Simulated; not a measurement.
**GaAs: Wannier-function calculation**

GaAs (Pm-3m, 2 atoms in the cell), computed with maximally localised Wannier functions of PBE bands, plane waves, PAW, no spin polarisation.

The structure was built on a prototype by a generator. The geometry comes from this level: r2SCAN. It belongs to a series of runs on one base structure; here: anion p. Figures and captions count atoms from 1; the log counts them from 0 in places.

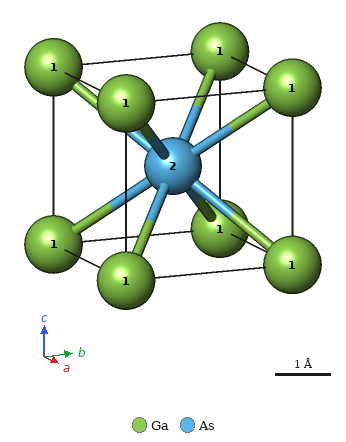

The input geometry (ball-and-stick view of the cell of the calculation, seen slightly off an axis; atoms are numbered from 1 in the order of the input). An atom can appear more than once, as a periodic image.

### Input file
```yaml
crystal:
  lattice:
    - [3.3286687154, 0.0, 0.0]
    - [0.0, 3.3286687154, 0.0]
    - [0.0, 0.0, 3.3286687154]
  atoms:
    - { symbol: Ga, position: [0.0, 0.0, 0.0] }
    - { symbol: As, position: [0.5, 0.5, 0.5] }
kpoints:
  mp_grid: { grid: [6, 6, 6] }
  band_path:
    path:
      - [[0.0, 0.0, 0.0], [3.594327230178e-51, 0.5, -1.02661213922e-67], [0.5, 0.5, 4.628709214502e-34], [0.0, 0.0, 0.0], [0.5, 0.5, 0.5], [3.594327230178e-51, 0.5, -1.02661213922e-67]]
      - [[0.5, 0.5, 0.5], [0.5, 0.5, 4.628709214502e-34]]
    npoints: 10
hamiltonian:
  xc: pbe
scf:
  occupations: { method: fermi_dirac, width: 0.02 }
  n_extra_bands: 6
output:
  forces: false
  stress: false
  eigenvalues: true
  wannier:
    kmesh: [6, 6, 6]
    projections: [{ species: As, l: p, shell: 4 }]
    minimise: true
    write_hr: true
    conv_tol: 1.0e-08
    max_iter: 3000
```

### File wannier.win
```
! dft wannier90 interface
! projections by site (counted from 0) and shell: 1 4P
! states of the run's bands (counted from 1): combinations of 12-15
! their least projectability: 0.4967
num_bands = 3
num_wann  = 3
num_iter  = 2000
conv_tol = 1e-8
conv_window = 5
guiding_centres = true
write_hr = true

begin unit_cell_cart
Ang
             3.3286687154                      0.0                      0.0
                      0.0             3.3286687154                      0.0
                      0.0                      0.0             3.3286687154
end unit_cell_cart

begin atoms_frac
Ga                       0.0                      0.0                      0.0
As                       0.5                      0.5                      0.5
end atoms_frac

mp_grid = 6 6 6
```

Command:
```bash
dft run input.yaml --threads 4 --pin off --max-ram 3686MiB --backend cpu --events-out ev --progress --plain --runs-dir out
```

### What the program printed
```
scf.n_extra_bands = 6 over 14 filled bands (N_el = 28.0): the run solves 20 bands
Engine: dft, aarch64-unknown-linux-gnu
Pseudopotentials: kind: paw
Pseudopotential: Ga, paw, valence charge 13, recommended cutoff 420 eV (normal), Ga.paw
Pseudopotential: As, paw, valence charge 15, recommended cutoff 420 eV (normal), As.paw
Functional definition: PBE
  parameter kappa = 0.804
  parameter beta = 0.06672455060314922
  exchange = pbe_x(kappa = kappa, mu = beta*pi^2/3)
  correlation = pbe_c(beta = beta)
Crystal: 2 atoms, lattice volume = 36.882 Å³
Basis set: ecut = 420 eV, 739 PW (Γ)
Bands: 20, of which v1, the nominal top of the filled ones, is band 14 counted from 1 (13 counted from 0)
Symmetry: 48 space group operations
Space group: Pm-3m (ITA 221), of the structure as read, at distance tolerance 3.3e-5 Å
k-points: 20 of 216
Non-local potential: Ga, projectors of the file, l = 0: 2, l = 1: 2, l = 2: 3, l = 3: 1
Non-local potential: As, projectors of the file, l = 0: 2, l = 1: 2, l = 2: 3, l = 3: 1
PAW form: soft (Blöchl's): semilocal exchange-correlation on the pseudo side does not see the compensation charge
PAW one-centre angular grid: Ga, 590 points (default); XC on 64 Gauss nodes
PAW one-centre angular grid: As, 590 points (default); XC on 64 Gauss nodes
Initial density: superposition of atomic densities (neutral atoms: chi_scale 0, normalization atom), corrected by the library's trained network
Initial wavefunctions: pseudopotential atomic-orbital guess
Functional: x = pbe(κ = 0.804, μ = 0.2195149727645171), c = pbe(β = 0.06672455060314922)
SCF iter   1: F=—  HF=-8638.771121 eV  |F-HF|=—  |Δ(HF+E_count)|=         —  Δρ=1.54e-3  dr2=1.27e-3  ethr=1.77e-3  ⟨swp⟩=6.0  Hψ=1860  notcnv=0
preconditioner: auto → none  [insulator: Δε(μ)=0.055 eV  Ē_g=17.137 eV  σ=0.020 eV  W_gap=0.56  n_scr=6 (ndim 8)  ℏωp=25.9 eV  f_vac=0.000  D(μ)=2.38/eV (n_scr^D=26)  ε∞_Penn≈3.3]
SCF iter   2: F=—  HF=-8638.770630 eV  |F-HF|=—  |Δ(HF+E_count)|=   4.90e-4  Δρ=6.08e-4  dr2=5.20e-5  ethr=4.55e-6  ⟨swp⟩=2.1  Hψ=810  notcnv=0  defer=24
SCF iter   3: F=—  HF=-8638.770663 eV  |F-HF|=—  |Δ(HF+E_count)|=   3.29e-5  Δρ=2.88e-4  dr2=1.17e-5  ethr=1.86e-7  ⟨swp⟩=2.0  Hψ=657  notcnv=0  defer=24
SCF iter   4: F=—  HF=-8638.770684 eV  |F-HF|=—  |Δ(HF+E_count)|=   2.03e-5  Δρ=1.12e-4  dr2=2.16e-6  ethr=4.17e-8  ⟨swp⟩=2.0  Hψ=550  notcnv=0  defer=24
SCF iter   5: F=—  HF=-8638.770686 eV  |F-HF|=—  |Δ(HF+E_count)|=   2.10e-6  Δρ=1.55e-5  dr2=6.74e-8  ethr=7.71e-9  ⟨swp⟩=2.0  Hψ=558  notcnv=0  defer=24
SCF iter   6: F=-8638.770686 eV  HF=-8638.770686 eV  |F-HF|=4.10e-9  |Δ(HF+E_count)|=   5.27e-8  Δρ=2.23e-6  dr2=9.96e-10  ethr=2.41e-10  ⟨swp⟩=5.7  Hψ=1282  notcnv=0
SCF 1 converged in 6 iterations: F = -8638.770686 eV  dr2 = 9.96e-10
  greatest PAW one-centre occupation: 0.999 electrons in one spin orbital (limit 2), on the As atom at site 1 (counted from 0), in its partial waves of l = 2
NSCF: frozen V_eff on 62 k-points
NSCF: frozen V_eff on 23 k-points
the Wannier pass solved 23 of the 216 points of its mesh, and has the states at the others by symmetry: states obtained by the crystal's operations at points that were solved too leave a residual of 2.20e-13 eV (read by the count's bands and the next), within 4.76e-6 eV
NSCF: frozen V_eff on 23 k-points
the Wannier pass solved 23 of the 216 points of its mesh, and has the states at the others by symmetry: states obtained by the crystal's operations at points that were solved too leave a residual of 2.20e-13 eV (read by the count's bands and the next), within 4.76e-6 eV
SCF converged after 6 iterations
Free energy (F): -8638.770686 eV
Harris-Foulkes:  -8638.770686 eV  (|F-HF|=4.10e-9)
Internal energy: -8638.767830 eV  (E = F + TS)
E sigma→0 (E₀):  -8638.769258 eV
Entropy (-TS):   -0.002855 eV (-1.428 meV/atom)
Fermi energy:    11.402726 eV
--- Per-component energies (eV) ---
  E_band       = -231.023709
  E_kinetic    = 217.468858
  E_local      = -3199.256437  (includes V_loc(G=0)·N_el)
  E_nonlocal   = -248.144887
  E_hartree    = 1654.935775
  E_xc         = -148.887354
  E_vxc        = -137.736748  (∫ρ·V_xc dr)
  E_paw        = -3820.424936  (= ΣΔE_a)
  E_vpaw       = -173.224296  (= ΣTr[D̂ρ^β])
  E_aug_tail   = -0.000080  (compensation charges beyond the density's cutoff)
  E_ewald      = -3094.458769
  E_smearing   = -0.002855  (= −TS)
  E_closure    = -0.000000  (closes the sum)
  Σ components = -8638.770686   (vs F -8638.770686, Δ=0.00e0)
--- Band table (eV; the first three rows and the last of 20) ---
  k-point 0: bands = ["-24.4861", "-24.4861", "-24.4777", "-24.4777", "-24.4777", "-3.4550", "-3.4550", "-3.3497", "-3.3497", "-3.3497", "-2.2966", "9.3231", "10.7051", "10.7051", "10.7051", "16.1534", "16.1534", "21.3482", "21.3482", "21.3482"]
  k-point 1: bands = ["-24.4860", "-24.4833", "-24.4785", "-24.4785", "-24.4776", "-3.4527", "-3.4335", "-3.3610", "-3.3610", "-3.3489", "-1.9669", "7.1544", "11.0534", "11.0534", "11.5670", "16.4843", "18.1785", "19.9531", "19.9531", "20.0898"]
  k-point 2: bands = ["-24.4858", "-24.4800", "-24.4800", "-24.4778", "-24.4775", "-3.4480", "-3.3922", "-3.3834", "-3.3834", "-3.3472", "-1.0574", "4.3936", "11.9917", "11.9917", "12.7231", "16.8008", "17.4558", "17.5231", "17.5231", "21.9617"]
  k-point 19: bands = ["-24.4839", "-24.4839", "-24.4839", "-24.4690", "-24.4690", "-3.4570", "-3.4570", "-3.4570", "-3.2954", "-3.2954", "2.5517", "8.6901", "8.6901", "8.6901", "9.1802", "10.8471", "10.8471", "10.8471", "31.3914", "31.3914"]
Wannier search: line search 1 of at most 3000: gauge-dependent spread (as the search counts it) 0.1345129 Å², largest recent change 3.7e-3 Å² and fall left 1.4e-6 Å² against conv_tol 1.0e-8 Å², 0 stops escaped
```

### File wannier.spreads.toml
```
omega_i_ang2 = 10.665521816240865
omega_d_ang2 = 0.000000000000000000000000006957865447192825
omega_od_ang2 = 0.13451148642416164
omega_total_ang2 = 10.800033302665026
least_projectability = 0.49665757443649633
b_vectors_match_mmn = true
n_iter = 7
converged = true
rejected_fitted_steps = 0

[[wannier]]
r = [1.6643343577000056, 1.6643343577, 1.6643343576999976]
spread = 3.600011100878252

[[wannier]]
r = [1.6643343576999958, 1.6643343576999914, 1.6643343576999972]
spread = 3.6000111008857605

[[wannier]]
r = [1.6643343577000016, 1.6643343577000034, 1.6643343576999967]
spread = 3.600011100901103

[[curvature_check]]
after_line_search = 7
omega_tilde_before_ang2 = 0.13451148642416164
krylov_steps = 14
lowest_ritz_value_ang2 = 0.3516168949143415
residual_ang2 = 4.988200475897843e-9
settled = true
outcome = "no-negative-curvature"
```

### Key numbers

```tsv
quantity	value
outcome	converged
space group (tolerance 0.01 Å)	Pm-3m (221)
electrons treated	28
free energy	−8638.7707 eV
total spread of the Wannier functions	10.800 Å²
Fermi energy	11.403 eV
band gap	none (metallic)
hardware	4 threads of Arm Neoverse V1, 24 GiB of memory available, shared host
wall time	1.6 s (CPU time 5.4 s)
peak memory	0.32 GiB
```
